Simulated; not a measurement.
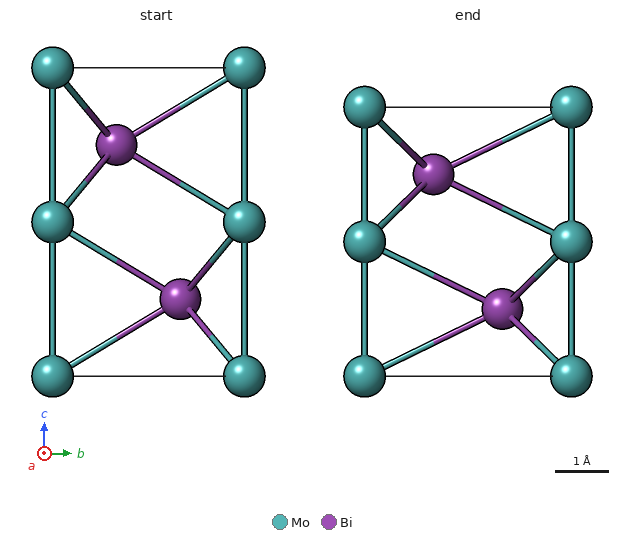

The structure of a crystal of BiMo (built on the NiAs type) before (left) and after (right) a relaxation, at one scale.

The picture is a ball-and-stick view of the cell of the calculation, seen along the a axis.

These are results of DFT PBEsol, scalar-relativistic, plane waves, PAW, not measurements. Set-up: plane-wave cutoff 420 eV; k-point mesh 8 × 8 × 6; occupations gaussian; smearing width 0.05 eV; no spin polarisation; cell and atoms relaxed; force threshold 0.01 eV/Å; at most 60 steps.

Describe what moved and what it gained.

No atom moves by more than 0.005 Å relative to the cell. Cell: a = b 4.196 → 4.524 Å (+7.8 %), c 5.848 → 5.103 Å (−12.7 %). Volume +1.4 %. Among the contacts that change: Mo–Mo 2.924 → 2.551 Å, Bi–Mo 2.830 → 2.907 Å. Among the angles between lasting bonds that change: Mo–Bi–Mo 95.7° → 102.2°, Mo–Bi–Mo 129.3° → 126.6°. The space group stays P6_3/mmc (No. 194). After 6 accepted moves (9 points after the start) the energy has fallen by 159 meV per atom. All forces vanish by symmetry, so only the cell relaxes. The pressure goes from −0.37 to 0.00 GPa. The line search rejected the trial step at point 3 of the run. At 2 points the geometry stayed and the basis and grid were re-selected for the new cell (energy shift of 0.4 meV per atom at most each time). The run took roughly 2.4 core-minutes on a shared host.
